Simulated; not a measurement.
C2H3Cl2Si (charge −1): geometry relaxation (part 1 of 2)

C2H3Cl2Si, charge −1, computed with wB97X-V/def2-SVP, RKS.

The geometry comes from this level: PBE0-D4/def2-TZVP. Figures and captions count atoms from 1; the log counts them from 0 in places.

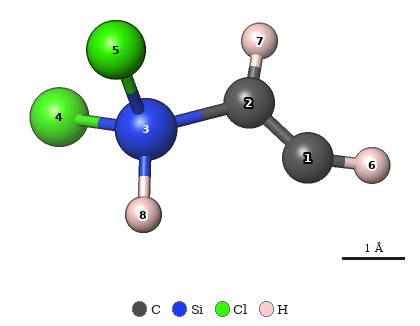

The input geometry (ball-and-stick view, seen at a tilt; atoms are numbered from 1 in the order of the input). Bond lengths as drawn: Cl–Si 2.05 Å, C–C 1.30 Å, C–H 1.08 to 1.10 Å, C–Si 1.85 Å and H–Si 1.47 Å.

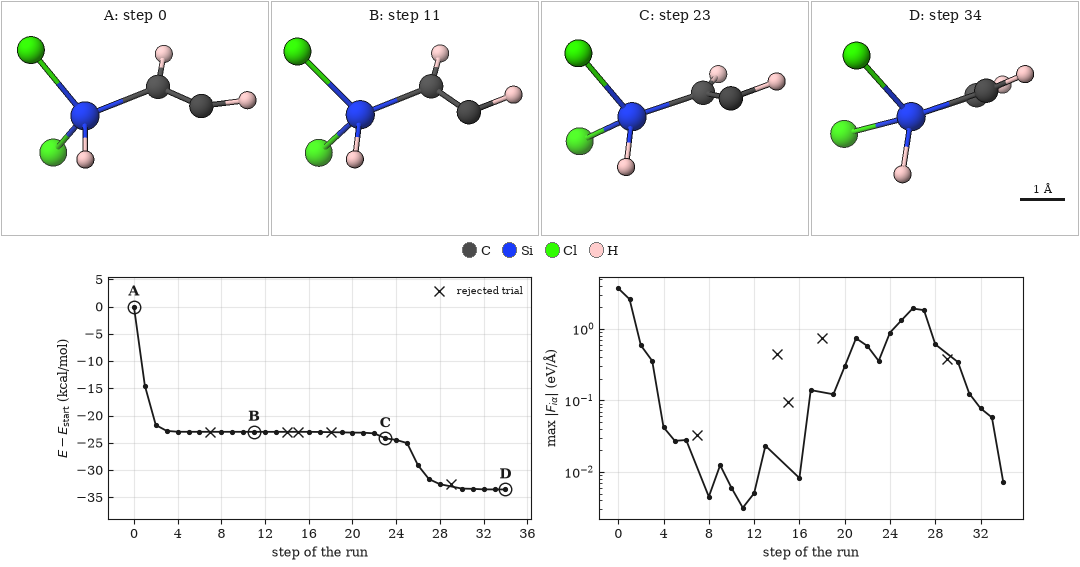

Frames of the relaxation (ball-and-stick view, seen at a tilt) above the curves, on which the letters mark them (the first geometry is step 0 here and step 1 in the log).

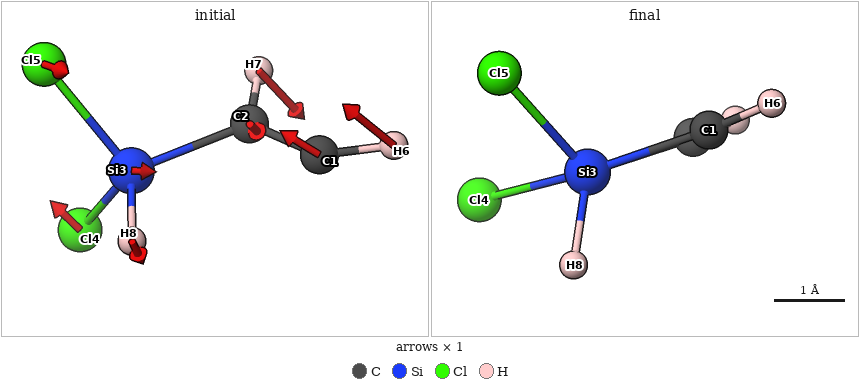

Before (left) and after (right) the relaxation, at one scale (ball-and-stick view, seen at a tilt). The red arrows give the displacements, at true length. The largest move after the best rigid fit is that of H7, 1.14 Å. Largest moves by element: H 1.14 Å, C 0.70 Å, Cl 0.66 Å, Si 0.38 Å. Distances before and after: C1–Si3 2.733 → 1.899 Å, Si3–Cl4 2.046 → 2.265 Å, Si3–Cl5 2.046 → 2.155 Å, C1–C2 1.302 → 1.354 Å. New bonds form: C1–Si3 (2.73 → 1.90 Å). Among the angles that change: C1–C2–Si3 119.3° → 72.0°, Si3–C2–H7 119.1° → 154.6°, Cl4–Si3–H8 108.9° → 93.1°. After 34 geometry steps the energy has fallen by 33.6 kcal/mol. Largest force component: 3.7 eV/Å at the start, 0.0072 eV/Å at the end. The line search rejected the trial steps at points 7, 14, 15, 18, 29 (counted from 0) and went back. (Atoms are counted from 1 in the order of the input.)

The input and output of the run follow.

### Input file
```yaml
crystal:
  periodic: [false, false, false]
  atoms:
    - {symbol: C, position_ang: [-0.467200, 1.549800, 0.659300]}
    - {symbol: C, position_ang: [-0.193600, 0.279100, 0.737900]}
    - {symbol: Si, position_ang: [0.301600, -0.635800, -0.791100]}
    - {symbol: Cl, position_ang: [-1.013100, -2.166600, -1.130900]}
    - {symbol: Cl, position_ang: [2.164100, -1.443500, -0.534600]}
    - {symbol: H, position_ang: [-0.772500, 2.376400, 1.285600]}
    - {symbol: H, position_ang: [-0.249600, -0.262100, 1.689000]}
    - {symbol: H, position_ang: [0.322500, 0.245600, -1.971100]}
basis:
  gaussian: {orbitals: def2-SVP}
total_charge: -1
hamiltonian: {xc: {name: wB97X-V}}
relax: {}
```

Launch command:
```bash
dft run input.yaml --threads 1 --pin off --max-ram 3480MiB --events-out events.jsonl --progress --plain --runs-dir runs
```

### The program's output
```
The last accepted step is kept in runs//last_step.txt (removed where the run ends without a failure and the disk answers)
Functional definition: wB97X-V
  name "wB97X-V"
  parameter omega = 0.3/bohr
  parameter cx = 0.167
  parameter cx1 = 0.603
  parameter cx2 = 1.194
  parameter css0 = 0.556
  parameter css1 = -0.257
  parameter cos0 = 1.219
  parameter cos1 = -1.850
  parameter b = 6.0
  parameter c = 0.01
  exchange = spin_sum(e_x_unif_sr(omega)*poly(b97_u_x, 1 - cx, cx1, cx2)) + cx*exact_x_sr(omega) + exact_x_lr(omega)
  correlation = spin_sum(e_c_pw_same_spin*poly(b97_u_same, css0, css1))
      + integral(e_c_pw_opposite_spin*poly(b97_u_opposite, cos0, cos1)) + vv10(b, c)
1010 factors; integrals over basis functions are off by at most 4.3e-4 eV
344 factors; integrals over basis functions are off by at most 3.8e-7 eV
mean field evaluation 1: about -35024.4442 eV, gradient 3.7e1 eV
mean field evaluation 2: about -35024.9905 eV, gradient 3.6e1 eV
mean field evaluation 4: about -35028.6150 eV, gradient 2.1e0 eV
mean field evaluation 8: about -35028.6432 eV, gradient 1.5e-1 eV
mean field evaluation 16: about -35028.6435 eV, gradient 1.1e-4 eV
mean field -35028.64353864 eV, -1287.2789067777 hartree, gradient 3.0e-5 eV, S^2 0.000000; 0 other end points of the search recorded, 0 dependent functions left out
the calculation of the forces begins
reference -35028.64353715 eV, -1287.2789067227 hartree; 32, 32 occupied and 65, 65 virtual orbitals, 1010 factors
relax step   1: F+E_penalty+E_count = -35028.64353864 eV  Δ(F+E_penalty+E_count) = +0.000e0 eV  max|allowed force component| = 3.703e0 eV/Å  Δτ_max = 0.0000 Å  (32 SCF iters, accepted)
these checks for a lower state are left out or cut short: starts, cluster_reference, orbital_swaps, neighbouring_geometries, increment
1010 factors; integrals over basis functions are off by at most 5.3e-4 eV
344 factors; integrals over basis functions are off by at most 3.8e-7 eV
mean field -35029.27292102 eV, -1287.3020361535 hartree, gradient 1.8e-5 eV, S^2 0.000000; 0 other end points of the search recorded, 0 dependent functions left out
[... from here on the field's lines of each further geometry are left out, up to the last ...]
relax step   2: F+E_penalty+E_count = -35029.27292102 eV  Δ(F+E_penalty+E_count) = -6.294e-1 eV  max|allowed force component| = 2.606e0 eV/Å  Δτ_max = 0.1777 Å  (34 SCF iters, accepted)
relax step   3: F+E_penalty+E_count = -35029.58645803 eV  Δ(F+E_penalty+E_count) = -3.135e-1 eV  max|allowed force component| = 5.896e-1 eV/Å  Δτ_max = 0.1385 Å  (34 SCF iters, accepted)
relax step   4: F+E_penalty+E_count = -35029.63302703 eV  Δ(F+E_penalty+E_count) = -4.657e-2 eV  max|allowed force component| = 3.581e-1 eV/Å  Δτ_max = 0.0873 Å  (33 SCF iters, accepted)
relax step   5: F+E_penalty+E_count = -35029.64001116 eV  Δ(F+E_penalty+E_count) = -6.984e-3 eV  max|allowed force component| = 4.228e-2 eV/Å  Δτ_max = 0.0181 Å  (30 SCF iters, accepted)
relax step   6: F+E_penalty+E_count = -35029.64031130 eV  Δ(F+E_penalty+E_count) = -3.001e-4 eV  max|allowed force component| = 2.727e-2 eV/Å  Δτ_max = 0.0091 Å  (30 SCF iters, accepted)
relax step   7: F+E_penalty+E_count = -35029.64031512 eV  Δ(F+E_penalty+E_count) = -3.815e-6 eV  max|allowed force component| = 2.803e-2 eV/Å  Δτ_max = 0.0010 Å  (24 SCF iters, accepted)
relax step   8: F+E_penalty+E_count = -35029.64024252 eV  Δ(F+E_penalty+E_count) = +7.260e-5 eV  max|allowed force component| = 3.336e-2 eV/Å  Δτ_max = 0.0048 Å  (29 SCF iters, rejected (line search))
relax step   9: F+E_penalty+E_count = -35029.64038908 eV  Δ(F+E_penalty+E_count) = -7.396e-5 eV  max|allowed force component| = 4.518e-3 eV/Å  Δτ_max = 0.0023 Å  (27 SCF iters, accepted)
relax step  10: F+E_penalty+E_count = -35029.64043711 eV  Δ(F+E_penalty+E_count) = -4.803e-5 eV  max|allowed force component| = 1.247e-2 eV/Å  Δτ_max = 0.0229 Å  (32 SCF iters, accepted)
relax step  11: F+E_penalty+E_count = -35029.64044876 eV  Δ(F+E_penalty+E_count) = -1.165e-5 eV  max|allowed force component| = 6.013e-3 eV/Å  Δτ_max = 0.0021 Å  (24 SCF iters, accepted)
relax step  12: F+E_penalty+E_count = -35029.64045858 eV  Δ(F+E_penalty+E_count) = -9.820e-6 eV  max|allowed force component| = 3.166e-3 eV/Å  Δτ_max = 0.0009 Å  (25 SCF iters, accepted)
relax step  13: F+E_penalty+E_count = -35029.64047417 eV  Δ(F+E_penalty+E_count) = -1.559e-5 eV  max|allowed force component| = 5.048e-3 eV/Å  Δτ_max = 0.0033 Å  (27 SCF iters, accepted)
relax step  14: F+E_penalty+E_count = -35029.64054610 eV  Δ(F+E_penalty+E_count) = -7.193e-5 eV  max|allowed force component| = 2.328e-2 eV/Å  Δτ_max = 0.0173 Å  (31 SCF iters, accepted)
relax step  15: F+E_penalty+E_count = -35029.63819164 eV  Δ(F+E_penalty+E_count) = +2.354e-3 eV  max|allowed force component| = 4.473e-1 eV/Å  Δτ_max = 0.1961 Å  (35 SCF iters, rejected (line search))
relax step  16: F+E_penalty+E_count = -35029.64037390 eV  Δ(F+E_penalty+E_count) = +1.722e-4 eV  max|allowed force component| = 9.418e-2 eV/Å  Δτ_max = 0.0052 Å  (30 SCF iters, rejected (line search))
relax step  17: F+E_penalty+E_count = -35029.64060622 eV  Δ(F+E_penalty+E_count) = -6.012e-5 eV  max|allowed force component| = 8.239e-3 eV/Å  Δτ_max = 0.0025 Å  (27 SCF iters, accepted)
relax step  18: F+E_penalty+E_count = -35029.64170221 eV  Δ(F+E_penalty+E_count) = -1.096e-3 eV  max|allowed force component| = 1.397e-1 eV/Å  Δτ_max = 0.0961 Å  (34 SCF iters, accepted)
relax step  19: F+E_penalty+E_count = -35029.63844509 eV  Δ(F+E_penalty+E_count) = +3.257e-3 eV  max|allowed force component| = 7.582e-1 eV/Å  Δτ_max = 0.1465 Å  (35 SCF iters, rejected (line search))
relax step  20: F+E_penalty+E_count = -35029.64470545 eV  Δ(F+E_penalty+E_count) = -3.003e-3 eV  max|allowed force component| = 1.221e-1 eV/Å  Δτ_max = 0.0732 Å  (35 SCF iters, accepted)
relax step  21: F+E_penalty+E_count = -35029.64666049 eV  Δ(F+E_penalty+E_count) = -1.955e-3 eV  max|allowed force component| = 2.989e-1 eV/Å  Δτ_max = 0.0684 Å  (32 SCF iters, accepted)
relax step  22: F+E_penalty+E_count = -35029.64732163 eV  Δ(F+E_penalty+E_count) = -6.611e-4 eV  max|allowed force component| = 7.417e-1 eV/Å  Δτ_max = 0.1097 Å  (34 SCF iters, accepted)
relax step  23: F+E_penalty+E_count = -35029.65291629 eV  Δ(F+E_penalty+E_count) = -5.595e-3 eV  max|allowed force component| = 5.778e-1 eV/Å  Δτ_max = 0.0605 Å  (32 SCF iters, accepted)
relax step  24: F+E_penalty+E_count = -35029.69195161 eV  Δ(F+E_penalty+E_count) = -3.904e-2 eV  max|allowed force component| = 3.572e-1 eV/Å  Δτ_max = 0.2000 Å  (35 SCF iters, accepted)
relax step  25: F+E_penalty+E_count = -35029.70489016 eV  Δ(F+E_penalty+E_count) = -1.294e-2 eV  max|allowed force component| = 8.903e-1 eV/Å  Δτ_max = 0.1192 Å  (35 SCF iters, accepted)
relax step  26: F+E_penalty+E_count = -35029.72997664 eV  Δ(F+E_penalty+E_count) = -2.509e-2 eV  max|allowed force component| = 1.316e0 eV/Å  Δτ_max = 0.1938 Å  (36 SCF iters, accepted)
relax step  27: F+E_penalty+E_count = -35029.90723762 eV  Δ(F+E_penalty+E_count) = -1.773e-1 eV  max|allowed force component| = 1.933e0 eV/Å  Δτ_max = 0.2000 Å  (34 SCF iters, accepted)
relax step  28: F+E_penalty+E_count = -35030.01677665 eV  Δ(F+E_penalty+E_count) = -1.095e-1 eV  max|allowed force component| = 1.832e0 eV/Å  Δτ_max = 0.1194 Å  (35 SCF iters, accepted)
relax step  29: F+E_penalty+E_count = -35030.05726407 eV  Δ(F+E_penalty+E_count) = -4.049e-2 eV  max|allowed force component| = 6.098e-1 eV/Å  Δτ_max = 0.2000 Å  (34 SCF iters, accepted)
relax step  30: F+E_penalty+E_count = -35030.05439615 eV  Δ(F+E_penalty+E_count) = +2.868e-3 eV  max|allowed force component| = 3.800e-1 eV/Å  Δτ_max = 0.1342 Å  (33 SCF iters, rejected (line search))
relax step  31: F+E_penalty+E_count = -35030.09214864 eV  Δ(F+E_penalty+E_count) = -3.488e-2 eV  max|allowed force component| = 3.440e-1 eV/Å  Δτ_max = 0.0664 Å  (34 SCF iters, accepted)
relax step  32: F+E_penalty+E_count = -35030.09441463 eV  Δ(F+E_penalty+E_count) = -2.266e-3 eV  max|allowed force component| = 1.251e-1 eV/Å  Δτ_max = 0.0297 Å  (35 SCF iters, accepted)
relax step  33: F+E_penalty+E_count = -35030.09850591 eV  Δ(F+E_penalty+E_count) = -4.091e-3 eV  max|allowed force component| = 7.767e-2 eV/Å  Δτ_max = 0.0353 Å  (34 SCF iters, accepted)
relax step  34: F+E_penalty+E_count = -35030.09911051 eV  Δ(F+E_penalty+E_count) = -6.046e-4 eV  max|allowed force component| = 5.791e-2 eV/Å  Δτ_max = 0.0250 Å  (34 SCF iters, accepted)
the calculation of the forces begins
reference -35030.09926970 eV, -1287.3324039072 hartree; 32, 32 occupied and 65, 65 virtual orbitals, 1010 factors
relax step  35: F+E_penalty+E_count = -35030.09927120 eV  Δ(F+E_penalty+E_count) = -1.607e-4 eV  max|allowed force component| = 7.233e-3 eV/Å  Δτ_max = 0.0091 Å  (27 SCF iters, accepted)
1010 factors; integrals over basis functions are off by at most 3.7e-4 eV
344 factors; integrals over basis functions are off by at most 3.7e-7 eV
mean field -35030.09927120 eV, -1287.3324039625 hartree, gradient 2.6e-5 eV, S^2 0.000000; 1 other end points of the search recorded, 0 dependent functions left out
the calculation of the forces begins
reference -35030.09926970 eV, -1287.3324039072 hartree; 32, 32 occupied and 65, 65 virtual orbitals, 1010 factors
Total energy: -35030.09926970 eV, -1287.3324039072 hartree
Atom 0 at     0.091161     1.161548     0.559193 Å, force     0.000316    -0.001717    -0.007233 eV/Å
Atom 1 at    -0.722527     0.129062     0.884935 Å, force     0.002348    -0.000124    -0.004696 eV/Å
Atom 2 at     0.173125    -0.318809    -0.626619 Å, force    -0.001578     0.001935     0.006565 eV/Å
Atom 3 at    -0.419256    -2.449658    -1.116692 Å, force     0.001246    -0.001130    -0.000819 eV/Å
Atom 4 at     2.275497    -0.793880    -0.626224 Å, force     0.000726    -0.001847     0.000741 eV/Å
Atom 5 at     0.268878     2.097916     1.120726 Å, force     0.003210     0.005970     0.003001 eV/Å
Atom 6 at    -1.394398    -0.061875     1.738900 Å, force    -0.004537    -0.004573     0.004708 eV/Å
Atom 7 at    -0.180279     0.178595    -1.990119 Å, force    -0.001732     0.001486    -0.002267 eV/Å
Dipole moment:     0.042187     0.184863     0.177498 e Å
```

### Trajectory as extended XYZ (Å, eV, eV/Å), 35 frames, from step=1 to step=35
```
8
Properties=species:S:1:pos:R:3:forces:R:3 step=1 energy=-35028.64354
C    -0.4672    1.5498    0.6593    0.0017   3.0609  -3.7031
C    -0.1936    0.2791    0.7379    0.2549  -1.8838   0.9173
Si    0.3016   -0.6358   -0.7911   -0.8836   2.5793   1.5787
Cl   -1.0131   -2.1666   -1.1309   -0.6681  -1.2776  -0.5343
Cl    2.1641   -1.4435   -0.5346    1.2810  -0.8342  -0.1686
H    -0.7725    2.3764    1.2856   -0.2125  -0.3279   1.5259
H    -0.2496   -0.2621    1.6890    0.1250  -1.2076   0.7929
H     0.3225    0.2456   -1.9711    0.1016  -0.1091  -0.4087
8
Properties=species:S:1:pos:R:3:forces:R:3 step=2 energy=-35029.27292
C    -0.4822    1.6467    0.6225    0.2343   1.1267  -2.6059
C    -0.2186    0.3440    0.7923   -0.0451  -0.9198   1.3513
Si    0.2740   -0.5803   -0.7115   -0.0616   0.3763  -0.1264
Cl   -0.9246   -2.2778   -1.2377   -0.0973   0.1460   0.1267
Cl    2.1732   -1.5727   -0.6563   -0.0232   0.1629   0.1406
H    -0.7931    2.4086    1.3565   -0.0322  -0.6738   0.9847
H    -0.2719   -0.2230    1.7598    0.0525  -0.2113  -0.0253
H     0.3354    0.1974   -1.9816   -0.0274  -0.0071   0.1544
8
Properties=species:S:1:pos:R:3:forces:R:3 step=3 energy=-35029.58646
C    -0.4574    1.6503    0.4863    0.0126   0.1104  -0.1974
C    -0.2195    0.3378    0.8048   -0.0405  -0.3132   0.5896
Si    0.2638   -0.5492   -0.6945    0.1354  -0.2659  -0.3973
Cl   -0.9670   -2.2596   -1.2224    0.1929   0.3877   0.1690
Cl    2.1960   -1.5397   -0.6289   -0.3829   0.2568   0.0610
H    -0.7686    2.2872    1.3727    0.1152  -0.4723  -0.0438
H    -0.2806   -0.2121    1.7926   -0.0174   0.4067  -0.3963
H     0.3256    0.2281   -1.9665   -0.0153  -0.1104   0.2152
8
Properties=species:S:1:pos:R:3:forces:R:3 step=4 energy=-35029.63303
C    -0.4479    1.6404    0.4487   -0.0719   0.0113   0.3581
C    -0.2177    0.3320    0.8004    0.0371  -0.1520   0.0000
Si    0.2624   -0.5385   -0.7002    0.0844  -0.2622  -0.1329
Cl   -0.9720   -2.2280   -1.2030    0.0504   0.1433   0.0525
Cl    2.1803   -1.5104   -0.6114   -0.1206   0.1047   0.0207
H    -0.7521    2.2026    1.3870    0.0505  -0.0384  -0.2163
H    -0.2897   -0.1736    1.7951   -0.0117   0.1818  -0.1645
H     0.3289    0.2183   -1.9725   -0.0181   0.0116   0.0824
8
Properties=species:S:1:pos:R:3:forces:R:3 step=5 energy=-35029.64001
C    -0.4471    1.6314    0.4526   -0.0048   0.0152   0.0423
C    -0.2131    0.3220    0.7929   -0.0086   0.0158  -0.0191
Si    0.2661   -0.5501   -0.7061    0.0007  -0.0165   0.0224
Cl   -0.9839   -2.2168   -1.1955    0.0278   0.0020  -0.0071
Cl    2.1830   -1.4957   -0.6013   -0.0216  -0.0097  -0.0171
H    -0.7496    2.1993    1.3798    0.0070  -0.0227  -0.0275
H    -0.2893   -0.1708    1.7859   -0.0018   0.0147   0.0153
H     0.3260    0.2237   -1.9642    0.0014   0.0013  -0.0092
8
Properties=species:S:1:pos:R:3:forces:R:3 step=6 energy=-35029.64031
C    -0.4462    1.6339    0.4546   -0.0211   0.0122  -0.0095
C    -0.2163    0.3237    0.7931    0.0273  -0.0028   0.0001
Si    0.2659   -0.5507   -0.7044   -0.0029  -0.0045   0.0010
Cl   -0.9761   -2.2199   -1.1989   -0.0065  -0.0071  -0.0031
Cl    2.1789   -1.5017   -0.6067    0.0090  -0.0018   0.0021
H    -0.7508    2.1991    1.3810    0.0097  -0.0002   0.0052
H    -0.2892   -0.1650    1.7884   -0.0142  -0.0025   0.0046
H     0.3260    0.2234   -1.9628   -0.0013   0.0067  -0.0005
8
Properties=species:S:1:pos:R:3:forces:R:3 step=7 energy=-35029.64031
C    -0.4464    1.6345    0.4548   -0.0205   0.0114  -0.0112
C    -0.2163    0.3242    0.7924    0.0280  -0.0056  -0.0023
Si    0.2660   -0.5507   -0.7049   -0.0033  -0.0030   0.0047
Cl   -0.9760   -2.2202   -1.1983   -0.0063  -0.0062  -0.0045
Cl    2.1787   -1.5021   -0.6062    0.0089  -0.0011   0.0009
H    -0.7509    2.1987    1.3818    0.0089   0.0018   0.0066
H    -0.2890   -0.1651    1.7875   -0.0145  -0.0021   0.0062
H     0.3261    0.2236   -1.9631   -0.0012   0.0048  -0.0005
8
Properties=species:S:1:pos:R:3:forces:R:3 step=8 energy=-35029.64024 accepted=F
C    -0.4500    1.6351    0.4544    0.0303   0.0101  -0.0071
C    -0.2120    0.3262    0.7931   -0.0334  -0.0213  -0.0055
Si    0.2661   -0.5516   -0.7043    0.0047   0.0024  -0.0030
Cl   -0.9740   -2.2220   -1.1996   -0.0109  -0.0012   0.0027
Cl    2.1785   -1.5038   -0.6081    0.0089   0.0016   0.0033
H    -0.7487    2.1988    1.3832   -0.0181   0.0025   0.0054
H    -0.2932   -0.1634    1.7876    0.0199   0.0030   0.0012
H     0.3254    0.2237   -1.9623   -0.0014   0.0029   0.0029
```

Run time: the run behind this (8 atoms in its input) needed 7.2 min of wall time on one thread of Intel Xeon Platinum 8375C (Ice Lake). The host was shared, and the program was a development build.
